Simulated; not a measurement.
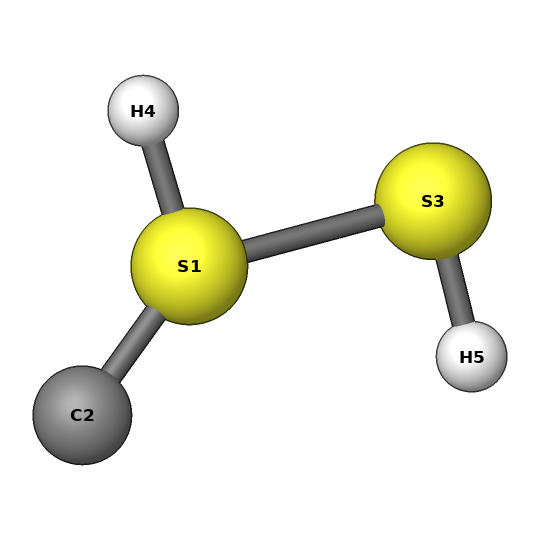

The questions are on Mulliken charges. The geometry was computed by an optimisation with PBE0-D4/def2-TZVP. No frequency run is at hand to confirm it as a minimum. Level of theory: RKS PBE0-D4/def2-TZVP.

Give the Mulliken charges atom by atom.

```
atom  value (e)
  S1       0.12
  C2      −0.22
  S3      −0.27
  H4       0.18
  H5       0.19
```

Mulliken values depend strongly on the basis set and can even reverse the polarity of a bond.

The PBE0-D4/def2-TZVP run behind this (5 atoms in its input) needed 58 s on 2 threads of Arm Neoverse V2. The host was shared, so the time is rough. The program was a development build.
